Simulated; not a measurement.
# Ag3TeF (built on the sites of a database entry of Ag3SI): phonon inputs changed

Which inputs matter for the phonons of Ag3TeF (built on the sites of a database entry of Ag3SI), and which break the run?

Method: DFT PBE, scalar-relativistic, plane waves, norm-conserving pseudopotentials.

The structure was built from a prototype and need not be the compound's stable phase.

## (1) Set-up

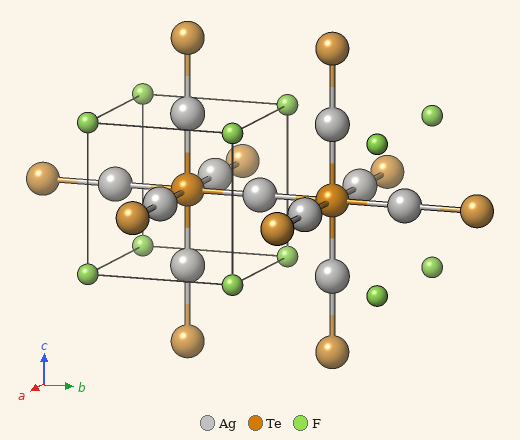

The cell as given, slightly off an axis (silver light grey, tellurium orange, fluorine green). 1×2×1 cells are drawn. Some periodic images of atoms are drawn too.

## (2) Zone-centre response

The cell comes from relaxations at this level that are not shown. The zone centre is the only wavevector solved here; it holds the modes that light can see, as far as symmetry allows. The response to a homogeneous field gives the Born charges and the dielectric tensor, and its change with displacement the Raman tensors.

File input.yaml:

```yaml
crystal:
  lattice:
    - [5.2749394314, 0.0, 0.0]
    - [0.0, 5.2749394314, 0.0]
    - [0.0, 0.0, 5.2749394314]
  atoms:
    - { symbol: Ag, position: [0.5, 0.5, 0.0] }
    - { symbol: Ag, position: [0.0, 0.5, 0.5] }
    - { symbol: Ag, position: [0.5, 0.0, 0.5] }
    - { symbol: Te, position: [0.5, 0.5, 0.5] }
    - { symbol: F, position: [0.0, 0.0, 0.0] }
kpoints:
  mp_grid: { grid: [6, 6, 6] }
hamiltonian:
  xc: pbe
  pseudopotentials: { kind: nc }
scf:
  occupations: { method: fixed }
output:
  eigenvalues: true
phonons:
  method: dfpt
  dielectric: true
  rigid_motions: translations
  raman: true
```

Started as:

```bash
$ dft run input.yaml --threads 8 --pin off --max-ram 14336MiB --backend cpu --events-out ev --progress --plain --runs-dir out
```

Numbers of over 12 decimals in the logs are rounded to 6 here.

Output:

```text
Engine: dft, x86_64-unknown-linux-gnu
Pseudopotentials: kind: nc
Pseudopotential: Ag, nc, valence charge 19, recommended cutoff 960 eV (normal), Ag.nc.paw
Pseudopotential: Te, nc, valence charge 16, recommended cutoff 1120 eV (normal), Te.nc.paw
Pseudopotential: F, nc, valence charge 7, recommended cutoff 1320 eV (normal), F.nc.paw
Functional definition: PBE
  parameter kappa = 0.804
  parameter beta = 0.066725
  exchange = pbe_x(kappa = kappa, mu = beta*pi^2/3)
  correlation = pbe_c(beta = beta)
Crystal: 5 atoms, lattice volume = 146.775 Å³
Basis set: ecut = 1320 eV, 15967 PW (Γ), exchange–correlation on 128×128×128 points (8 copies of the dense FFT grid, shifted against one another)
Bands: 48, of which v1, the nominal top of the filled ones, is band 40 counted from 1 (39 counted from 0)
Symmetry: 48 space group operations
k-points: 80 of 216 (irreducible under 2 space group operations, time reversal used)
Non-local potential: Ag, projectors of the file, l = 0: 2, l = 1: 2, l = 2: 2, l = 3: 1
Non-local potential: Te, projectors of the file, l = 0: 3, l = 1: 3, l = 2: 2, l = 3: 2
Non-local potential: F, projectors of the file, l = 0: 2, l = 1: 2, l = 2: 1
Initial density: superposition of atomic densities (chi_scale 0.1, normalization cell), built separately for each of the 2 bonded fragments (scf.initial_density.interfragment_charge_transfer: auto; true builds it for the cell as a whole; a typed value also counts as a typed key of the start: scf.initial_density.chi_scale says what that changes, if anything)
Initial wavefunctions: pseudopotential atomic-orbital guess
Functional: x = pbe(κ = 0.804, μ = 0.219515), c = pbe(β = 0.066725)
SCF iter   1: F=—  HF=-16292.987783 eV  |F-HF|=—  |Δ(HF+E_count)|=         —  Δρ=6.75e-2  dr2=9.18e0  ethr=3.10e-3  ⟨swp⟩=6.7  Hψ=15425  notcnv=0  defer=437
preconditioner: auto → Resta (q_TF=auto, 2.466 Å⁻¹)  ε∞=5.9  [insulator: Δε(μ)=1.820 eV  Ē_g=9.353 eV  n_scr=32 (ndim 8)  ℏωp=20.8 eV  f_vac=0.250  ε∞_Penn≈5.9]
SCF iter   2: F=—  HF=-16290.340453 eV  |F-HF|=—  |Δ(HF+E_count)|=    2.65e0  Δρ=2.58e-2  dr2=1.58e0  ethr=3.10e-3  ⟨swp⟩=3.4  Hψ=6787  notcnv=0  defer=464
SCF iter   3: F=—  HF=-16289.858477 eV  |F-HF|=—  |Δ(HF+E_count)|=   4.82e-1  Δρ=1.30e-2  dr2=6.19e-1  ethr=1.98e-3  ⟨swp⟩=2.8  Hψ=4882  notcnv=0  defer=460
SCF iter   4: F=—  HF=-16289.633234 eV  |F-HF|=—  |Δ(HF+E_count)|=   2.25e-1  Δρ=8.14e-3  dr2=9.74e-2  ethr=7.74e-4  ⟨swp⟩=3.6  Hψ=5350  notcnv=0  defer=470
SCF iter   5: F=—  HF=-16289.655934 eV  |F-HF|=—  |Δ(HF+E_count)|=   2.27e-2  Δρ=8.05e-3  dr2=1.17e-1  ethr=1.22e-4  ⟨swp⟩=3.2  Hψ=7049  notcnv=0  defer=472
SCF iter   6: F=—  HF=-16289.640775 eV  |F-HF|=—  |Δ(HF+E_count)|=   1.52e-2  Δρ=4.89e-3  dr2=4.60e-2  ethr=1.22e-4  ⟨swp⟩=1.5  Hψ=4474  notcnv=0  defer=471
SCF iter   7: F=—  HF=-16289.632669 eV  |F-HF|=—  |Δ(HF+E_count)|=   8.11e-3  Δρ=1.01e-3  dr2=2.42e-3  ethr=5.75e-5  ⟨swp⟩=2.1  Hψ=4207  notcnv=0  defer=470
SCF iter   8: F=—  HF=-16289.632473 eV  |F-HF|=—  |Δ(HF+E_count)|=   1.95e-4  Δρ=2.14e-4  dr2=4.39e-5  ethr=3.03e-6  ⟨swp⟩=2.0  Hψ=6291  notcnv=0  defer=473
SCF iter   9: F=—  HF=-16289.633392 eV  |F-HF|=—  |Δ(HF+E_count)|=   9.18e-4  Δρ=1.17e-4  dr2=2.57e-5  ethr=5.49e-8  ⟨swp⟩=3.0  Hψ=7227  notcnv=0  defer=470
SCF iter  10: F=—  HF=-16289.633388 eV  |F-HF|=—  |Δ(HF+E_count)|=   3.66e-6  Δρ=4.84e-5  dr2=5.32e-6  ethr=3.22e-8  ⟨swp⟩=2.3  Hψ=4869  notcnv=0  defer=468
SCF iter  11: F=—  HF=-16289.633387 eV  |F-HF|=—  |Δ(HF+E_count)|=   9.48e-7  Δρ=1.34e-5  dr2=3.48e-7  ethr=6.66e-9  ⟨swp⟩=2.0  Hψ=4544  notcnv=0  defer=467
SCF iter  12: F=—  HF=-16289.633387 eV  |F-HF|=—  |Δ(HF+E_count)|=   5.74e-8  Δρ=4.10e-6  dr2=1.76e-8  ethr=4.35e-10  ⟨swp⟩=2.4  Hψ=5490  notcnv=0  defer=468
SCF iter  13: F=—  HF=-16289.633387 eV  |F-HF|=—  |Δ(HF+E_count)|=   2.89e-9  Δρ=1.25e-6  dr2=1.66e-9  ethr=2.20e-11  ⟨swp⟩=2.4  Hψ=6964  notcnv=0  defer=468
SCF iter  14: F=—  HF=-16289.633387 eV  |F-HF|=—  |Δ(HF+E_count)|=  3.17e-10  Δρ=4.83e-7  dr2=2.50e-10  ethr=2.08e-12  ⟨swp⟩=3.0  Hψ=8364  notcnv=0  defer=468
SCF iter  15: F=-16289.633387 eV  HF=-16289.633387 eV  |F-HF|=3.64e-11  |Δ(HF+E_count)|=  2.55e-11  Δρ=2.37e-7  dr2=5.55e-11  ethr=1.00e-12  ⟨swp⟩=25.3  Hψ=36939  notcnv=0
SCF 1 converged in 15 iterations: F = -16289.633387 eV  dr2 = 5.55e-11
DFPT response loops at Γ: preconditioner auto → none (the input reference at scf.mixing.eps_inf says where Resta's filter doesn't serve); β = 0.50; Broyden in place of MSR1
── the response to a field inside a basis, on 8×8×8 k-points: an SCF that follows is theirs, and a resumed run solves both again ──
Bands: 41, of which v1, the nominal top of the filled ones, is band 40 counted from 1 (39 counted from 0)
k-points: 20
Initial density: handed on by an earlier stage of this run
Initial wavefunctions: pseudopotential atomic-orbital guess (no wavefunctions were taken with the density)
Eigensolver: Dense (20 Hₖ)
SCF iter   1: F=—  HF=-16289.392227 eV  |F-HF|=—  |Δ(HF+E_count)|=         —  Δρ=5.83e-4  dr2=1.14e-4  ethr=1.00e-1
preconditioner: auto → Resta (q_TF=auto, 2.466 Å⁻¹)  ε∞=12.1  [insulator: Δε(μ)=1.431 eV  Ē_g=6.242 eV  n_scr=32 (ndim 8)  ℏωp=20.8 eV  f_vac=0.265  ε∞_Penn≈12.1]
SCF iter   2: F=—  HF=-16289.392235 eV  |F-HF|=—  |Δ(HF+E_count)|=   7.64e-6  Δρ=2.76e-4  dr2=3.43e-5  ethr=1.43e-7
SCF iter   3: F=—  HF=-16289.392244 eV  |F-HF|=—  |Δ(HF+E_count)|=   8.93e-6  Δρ=1.36e-4  dr2=1.60e-5  ethr=4.29e-8
SCF iter   4: F=—  HF=-16289.392242 eV  |F-HF|=—  |Δ(HF+E_count)|=   2.07e-6  Δρ=3.06e-5  dr2=1.51e-6  ethr=2.00e-8
SCF iter   5: F=—  HF=-16289.392242 eV  |F-HF|=—  |Δ(HF+E_count)|=   1.46e-7  Δρ=8.86e-6  dr2=2.23e-7  ethr=1.89e-9
SCF iter   6: F=—  HF=-16289.392242 eV  |F-HF|=—  |Δ(HF+E_count)|=   4.47e-8  Δρ=3.43e-6  dr2=3.33e-8  ethr=2.78e-10
SCF iter   7: F=—  HF=-16289.392242 eV  |F-HF|=—  |Δ(HF+E_count)|=   3.98e-8  Δρ=8.39e-7  dr2=1.87e-9  ethr=4.16e-11
SCF iter   8: F=-16289.392242 eV  HF=-16289.392242 eV  |F-HF|=1.76e-10  |Δ(HF+E_count)|=   3.66e-9  Δρ=2.22e-7  dr2=9.27e-11  ethr=2.33e-12
SCF 1 converged in 8 iterations: F = -16289.392242 eV  dr2 = 9.27e-11
DFPT response loops at Γ: mixed as the last ones told, above
DFPT response loops at Γ: mixed as the last ones told, above
WARN: field response: ε∞ stands inside a basis, on 8×8×8 points; the force constants stand on the 6×6×6 k-mesh, whose period is 13.61 times the interband length at k = (0.0000, -0.5000, -0.5000), direct gap 1.700 eV, under 14: take them and everything formed from them as unconverged, and compare with a denser kpoints.mp_grid
SCF converged after 15 iterations
Free energy (F): -16289.633387 eV
Harris-Foulkes:  -16289.633387 eV  (|F-HF|=3.64e-11)
Internal energy: -16289.633387 eV  (E = F + TS)
E sigma→0 (E₀):  -16289.633387 eV
Fermi energy:    5.629035 eV
--- Per-component energies (eV) ---
  E_band       = -1626.864649
  E_kinetic    = 6474.987214
  E_local      = -16470.575206  (includes V_loc(G=0)·N_el)
  E_nonlocal   = -1110.259457
  E_hartree    = 5830.307824
  E_xc         = -2798.180145
  E_vxc        = -2181.633448  (∫ρ·V_xc dr)
  E_ewald      = -8215.913616
  E_smearing   = -0.000000  (= −TS)
  E_closure    = -0.000000  (closes the sum)
  Σ components = -16289.633387   (vs F -16289.633387, Δ=0.00e0)
--- Band table (eV; the first three rows and the last of 80) ---
  k-point 0: bands = [... 36 lower, 2.8354, 5.4806, 5.4806, 5.4806, 6.8343, 7.6223, 7.6223, 12.4534, ... 4 higher]
  k-point 1: bands = [... 36 lower, 3.2048, 5.4159, 5.4847, 5.4847, 7.1298, 7.6600, 8.1607, 12.1235, ... 4 higher]
  k-point 2: bands = [... 36 lower, 3.6461, 5.3136, 5.4886, 5.4886, 7.2969, 7.7438, 9.8352, 11.4084, ... 4 higher]
  k-point 79: bands = [... 36 lower, 4.6043, 5.2635, 5.2635, 5.2635, 8.5838, 8.5838, 8.5838, 12.4750, ... 4 higher]
--- Phonons (Γ-DFPT): 4 representative perturbations + reference, on 80 of 216 k-points (Σ response iterations 17) ---
  k mesh reduced under 2 symmetry operations, with k and −k counted as one. Each operation leaves every solved perturbation unchanged. A smaller set is not considered because the run solves the response to a homogeneous field
  ASR residual: 1.101e-3 → 0.000e0 eV/Å²; symmetrization residual: 1.188e-5 eV/Å²
  ASR residual per site (eV/Å²): 1.10e-3 1.10e-3 1.10e-3 1.83e-4 3.38e-4
  Γ frequencies (cm⁻¹): -116.56 -116.56 -116.56 -57.09 -57.09 -57.09 -52.53 -52.53 -52.53 0.00 0.00 0.00 217.84 217.84 217.84
  ε∞ (high-frequency dielectric tensor):
        5.592934     0.000000     0.000000
        0.000000     5.592934     0.000000
        0.000000     0.000000     5.592934
  softest optical mode at Γ: -116.56 cm⁻¹; the repairs (sum rule, projections) moved no ω² at Γ by more than (2.72 cm⁻¹)²
  Born effective charges Z* (e; rows j = field, columns β = displacement):
    site 0:
         0.64713    0.00000    0.00000
        -0.00000    0.64713   -0.00000
        -0.00000    0.00000    0.99149
    site 1:
         0.99149    0.00000    0.00000
         0.00000    0.64713    0.00000
        -0.00000    0.00000    0.64713
    site 2:
         0.64713   -0.00000    0.00000
        -0.00000    0.99149    0.00000
        -0.00000    0.00000    0.64713
    site 3:
        -0.57343    0.00000    0.00000
         0.00000   -0.57343    0.00000
         0.00000    0.00000   -0.57343
    site 4:
        -1.71231   -0.00000    0.00000
        -0.00000   -1.71231    0.00000
        -0.00000    0.00000   -1.71231
  Z* charge neutrality: 3.072e-3 e pre-enforcement
  solved inside a basis spanned on kpoints, on 8×8×8 k-points transformed towards the longest dipole: ε∞ is read to err by 3.0e-2, Z* by 2.8e-2 e (field_mesh: kpoints solves on kpoints); Z* is corrected for what the basis lacks
  Raman tensors (in the event stream and the table raman_tensors.tsv): an entry may err by 6.6e-2 Å², one of the second-order susceptibility by 9.5e-18 pm/V (basis, points and sum rule); their sum over the sites missed zero by 7.205e-19 Å² ahead of its enforcement
  optical modes at Γ without the LO–TO term, one row a degenerate level:
      ω (cm⁻¹)  modes    IR ((D/Å)²/amu)  static Raman (Å⁴/amu)  depolarisation
       -116.56      3            10.6475                 0.0000               —
        -57.09      3             0.0000                 0.0000               —
        -52.53      3             0.7298                 0.0000               —
        217.84      3             0.6507                 0.0000               —
  optical modes at Γ + LO–TO along q̂ = [1.0000, 0.0000, 0.0000]:
      ω (cm⁻¹)  modes    IR ((D/Å)²/amu)  static Raman (Å⁴/amu)  depolarisation
       -116.56      2             7.0983                 0.0000               —
        -77.16      1             1.7459                 0.0000               —
        -57.09      3             0.0000                 0.0000               —
        -52.53      2             0.4865                 0.0000               —
        -25.41      1             1.9553                 0.0000               —
        217.84      2             0.4338                 0.0000               —
        219.38      1             0.3081                 0.0000               —
  optical modes at Γ + LO–TO along q̂ = [0.0000, 1.0000, 0.0000]:
      ω (cm⁻¹)  modes    IR ((D/Å)²/amu)  static Raman (Å⁴/amu)  depolarisation
       -116.56      2             7.0983                 0.0000               —
        -77.16      1             1.7459                 0.0000               —
        -57.09      3             0.0000                 0.0000               —
        -52.53      2             0.4865                 0.0000               —
        -25.41      1             1.9553                 0.0000               —
        217.84      2             0.4338                 0.0000               —
        219.38      1             0.3081                 0.0000               —
  optical modes at Γ + LO–TO along q̂ = [0.0000, 0.0000, 1.0000]:
      ω (cm⁻¹)  modes    IR ((D/Å)²/amu)  static Raman (Å⁴/amu)  depolarisation
       -116.56      2             7.0983                 0.0000               —
        -77.16      1             1.7459                 0.0000               —
        -57.09      3             0.0000                 0.0000               —
        -52.53      2             0.4865                 0.0000               —
        -25.41      1             1.9553                 0.0000               —
        217.84      2             0.4338                 0.0000               —
        219.38      1             0.3081                 0.0000               —
```

It took 5.3 min on 8 threads of Intel Xeon 6975P-C (Granite Rapids), shared host; peak memory 9.6 GiB; 39 min of CPU time.

This step gave:

```
gap on the k-mesh                                       : 1.205 eV
volume per atom                                         : 29.36 Å³
sum-rule residual before enforcement                    : 0.001101 eV/Å²
miss of the charge sum rule                             : 0.003072 e
estimated error of the dielectric tensor                : 0.03030
estimated error of the Born charges                     : 0.02843 e
point group                                             : m-3m
highest optical mode at the zone centre (no LO-TO term) : 217.8 cm⁻¹
lowest optical zone-centre mode                         : -116.6 cm⁻¹
mean high-frequency dielectric constant                 : 5.593
largest Born charge (third of the trace)                : -1.712 e
top of the zone-centre spectrum with the field          : 219.4 cm⁻¹
```

Without the LO-TO term. Patterns of degenerate modes are one choice out of their space. Modes at Γ, with each element's share of the kinetic energy (negative means imaginary):

```csv
mode,frequency (cm⁻¹),symmetry,Ag %,Te %,F %
1,-116.6,T1u,16,1,83
2,-116.6,T1u,16,1,83
3,-116.6,T1u,16,1,83
4,-57.1,T2u,100,0,0
5,-57.1,T2u,100,0,0
6,-57.1,T2u,100,0,0
7,-52.5,T1u,59,28,13
8,-52.5,T1u,59,28,13
9,-52.5,T1u,59,28,13
10,0.0,acoustic,69,27,4
11,0.0,acoustic,69,27,4
12,0.0,acoustic,69,27,4
13,217.8,T1u,56,44,0
14,217.8,T1u,56,44,0
15,217.8,T1u,56,44,0
```

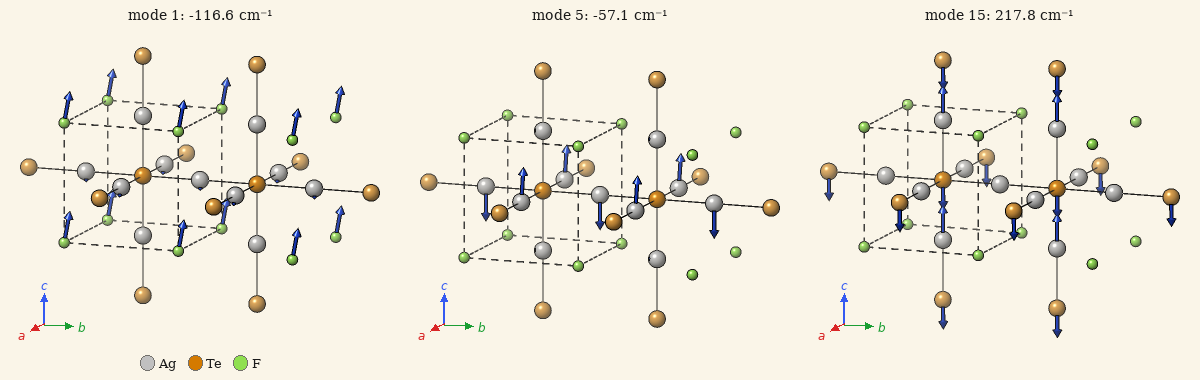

Displacement patterns of modes 1, 5 and 15 at Γ; arrows are exaggerated. 1×2×1 cells are drawn. Some periodic images of atoms are drawn too.

Before it was imposed, the acoustic sum rule was missed by 0.0011 eV/Å² and the charge sum rule by 0.0031 e. Small misses are needed for a sound result but don't prove that mesh and cutoff are converged. The lowest optical mode is imaginary, 116.6i cm⁻¹, so the energy falls along it.

The log warns of the k mesh: “the force constants stand on the 6×6×6 k-mesh, whose period is 13.61 times the interband length at k = (0.0000, -0.5000, -0.5000), direct gap 1.700 eV, under 14: take them and everything formed from them as unconverged”.

## (3) Test: looser force threshold

The change under test: looser force threshold. Small displacements give small forces, which a loose threshold can swamp. Against the base run the input also has finite displacements, to which this key belongs, in place of linear response, in the unit cell, no field response, no Raman tensors and a cap on SCF iterations.

Edit input.yaml of step 2 so:

```diff
@@ -18,2 +18,3 @@
   occupations: { method: fixed }
+  max_iter: 50
 output:
@@ -21,5 +22,5 @@
 phonons:
-  method: dfpt
-  dielectric: true
-  rigid_motions: translations
-  raman: true
+  method: fd
+  supercell: [1, 1, 1]
+  dr2_threshold: 0.0001
+  amplitude: 0.002
```

Output:

```text
Warning: phonons.dr2_threshold = 1e-4 eV is looser than this run's default, which is 1e-7 eV or tighter. The error in the forces grows as the threshold's square root, so leave the key out unless less accurate forces are enough
[...]
Crystal: 5 atoms, lattice volume = 146.775 Å³
Basis set: ecut = 1320 eV, 15967 PW (Γ), exchange–correlation on 128×128×128 points (8 copies of the dense FFT grid, shifted against one another)
Bands: 48, of which v1, the nominal top of the filled ones, is band 40 counted from 1 (39 counted from 0)
[... 1 set-up line as in the run before ...]
k-points: 20 of 216
[...]
SCF iter   1: F=—  HF=-16292.988117 eV  |F-HF|=—  |Δ(HF+E_count)|=         —  Δρ=6.75e-2  dr2=9.18e0  ethr=3.10e-3  ⟨swp⟩=6.4  Hψ=3835  notcnv=0  defer=115
[...]
SCF iter  10: F=-16289.633387 eV  HF=-16289.633387 eV  |F-HF|=3.06e-7  |Δ(HF+E_count)|=   7.49e-6  Δρ=2.32e-5  dr2=4.72e-7  ethr=3.29e-8  ⟨swp⟩=10.7  Hψ=6045  notcnv=0
SCF 1 converged in 10 iterations: F = -16289.633387 eV  dr2 = 4.72e-7
Symmetry: 6 space group operations
k-points: 32 of 216 (time reversal used)
[...]
iter 1 solved again at ethr=3.44e-7 eV; its pass at ethr=3.10e-3 eV (dr2=2.75e-4 eV) is discarded
[...]
SCF iter   3: F=-16289.633388 eV  HF=-16289.633389 eV  |F-HF|=2.70e-7  |Δ(HF+E_count)|=   4.65e-6  Δρ=1.82e-5  dr2=3.80e-7  ethr=1.31e-8  ⟨swp⟩=8.0  Hψ=6728  notcnv=0
SCF 2 converged in 3 iterations: F = -16289.633388 eV  dr2 = 3.80e-7
[...]
SCF iter   2: F=-16289.633367 eV  HF=-16289.633369 eV  |F-HF|=1.43e-6  |Δ(HF+E_count)|=   1.96e-5  Δρ=3.25e-5  dr2=2.32e-6  ethr=1.08e-8  ⟨swp⟩=7.5  Hψ=8112  notcnv=0
SCF 3 converged in 2 iterations: F = -16289.633367 eV  dr2 = 2.32e-6
Symmetry: 2 space group operations
k-points: 68 of 216 (time reversal used)
[...]
SCF iter   2: F=-16289.633381 eV  HF=-16289.633382 eV  |F-HF|=4.66e-7  |Δ(HF+E_count)|=   1.91e-5  Δρ=2.89e-5  dr2=8.22e-7  ethr=9.44e-9  ⟨swp⟩=7.9  Hψ=18130  notcnv=0
SCF 4 converged in 2 iterations: F = -16289.633381 eV  dr2 = 8.22e-7
SCF converged after 10 iterations
Free energy (F): -16289.633387 eV
[...]
Internal energy: -16289.633387 eV  (E = F + TS)
E sigma→0 (E₀):  -16289.633387 eV
Fermi energy:    5.629190 eV
[...]
--- Band table (eV; the first three rows and the last of 20) ---
  k-point 0: bands = [... 36 lower, 2.8355, 5.4808, 5.4808, 5.4808, 6.8343, 7.6223, 7.6223, 12.4535, ... 4 higher]
  k-point 1: bands = [... 36 lower, 3.2047, 5.4161, 5.4849, 5.4849, 7.1299, 7.6600, 8.1607, 12.1235, ... 4 higher]
  k-point 2: bands = [... 36 lower, 3.6460, 5.3138, 5.4888, 5.4888, 7.2970, 7.7438, 9.8353, 11.4085, ... 4 higher]
  k-point 19: bands = [... 36 lower, 4.6042, 5.2637, 5.2637, 5.2637, 8.5839, 8.5839, 8.5839, 12.4750, ... 4 higher]
--- Phonons: 3 displaced members + reference (amplitude 0.002 Å, Σ member SCF iterations 7) ---
  symmetry images taken by strict's conditions (phonons.symmetry_images: auto; settled by no image being taken that strict refuses)
  ASR residual: 4.416e-1 → 0.000e0 eV/Å²; symmetrization residual: 1.538e-1 eV/Å²
  largest component of a force at the reference: 1.3e-27 eV/Å
  ASR residual per site (eV/Å²): 1.50e-1 1.50e-1 1.50e-1 1.67e-1 4.42e-1
[...]
density of states and harmonic sums: on the 12×12×12 q-mesh, interpolated from the force constants of a 1×1×1 supercell (no non-analytic term)
  largest difference from the sums on the solved wave vectors: F 4.99e-1 eV, S 7.06e-4 and C_V 2.08e-4 eV/K
  zero-point energy: 0.047219 eV/cell   skipped modes (ω ≤ 0): 814, of them read as no rigid motion or as one in doubt: 811 (9.592e0 modes/cell left out, lowest -113.05 cm⁻¹)   left out of the sums: 6.40e-1 of the cell's modes: C_V's classical limit lies that fraction below 3 k_B per atom; for a crystal, a wire or a layer, F and S can be off by more, and a phonons.interpolated_qmesh denser along its periods is the remedy for the sampling
```

It took 17 s on 8 threads; peak memory 2.7 GiB.

The run finished. A setting was moved off its sound value on purpose, so it serves as a test and not as the result.

The fault put into the input: a force threshold too loose for the displacement.

## (4) Results

```
highest optical mode at the zone centre (no LO-TO term), base : 218 cm⁻¹
lowest optical zone-centre mode, base                         : -117 cm⁻¹
```

What this shows: With finite displacements and looser force threshold in place of linear response, the modes at Γ move by up to 10.5 cm⁻¹, and the result is not to be trusted. The base run itself has imaginary modes: it ran to its end, but the structure is not a minimum. With the field response the log warns that the k mesh is coarse for the force constants too, so the frequencies may not be converged. Spin-orbit coupling is left out, which can matter for the heavy elements here. The starting cell was built on a prototype and not taken from a measurement, so the phase need not exist. These are harmonic frequencies at zero temperature: anharmonic shifts, linewidths and thermal expansion are left out.

[Logs are printed without paths, hosts, clocks, repeated set-up lines and the standing remarks that a program may print on its own settings, such as how far it seeks lower states.]

[Hosts, paths, dates, database ids (printed as entryN), source tags and the programs' standing remarks are cut or masked in the printed files.]
